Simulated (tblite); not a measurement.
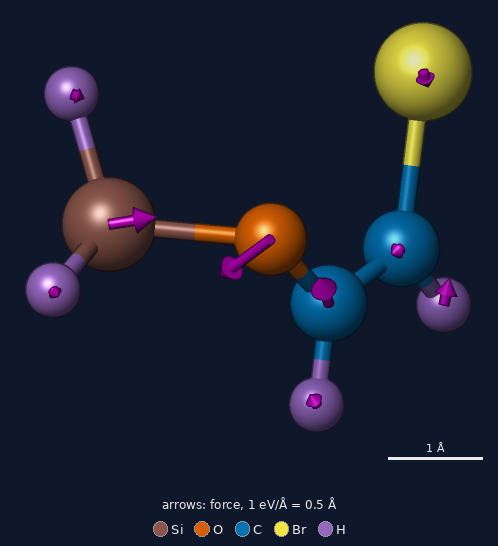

Starting geometry of C₂H₄BrOSi (multiplicity 2) with the computed forces as purple arrows. The picture is a ball-and-stick view, seen from a free direction.

The calculation used GFN2-xTB geometry optimisation, gas phase in tblite 0.8.0. 

**What follows when this structure is relaxed?**

It isn't relaxed: the largest force vector, on the O atom, is 1.94 eV/Å. The final displacements follow the starting forces only in part (cosine between the two patterns 0.35). An H atom moves most after the best rigid fit: 1.28 Å. Largest moves by element: H 1.28 Å, Br 1.16 Å, O 0.96 Å, Si 0.38 Å, C 0.21 Å. Some distances before and after: Br–Si 4.125 → 3.249 Å, O–Si 1.737 → 1.649 Å, C–O 1.384 → 1.318 Å, C–H 1.084 → 1.074 Å. Among the angles between lasting bonds that change: Si–O–C 116.4° → 136.9°, O–Si–H 108.6° → 97.2°, Br–C–H 121.6° → 114.2°. Among other motions, groups turn about C–O by about 110°, O–Si by about 55°. Over 85 geometry steps the energy falls by 11.8 kcal/mol.

The GFN2-xTB geometry optimisation behind this (9 atoms in its input) took 1.3 s (wall time) on one thread of AMD EPYC, with a peak memory of 0.18 GiB. The host was shared with other jobs.
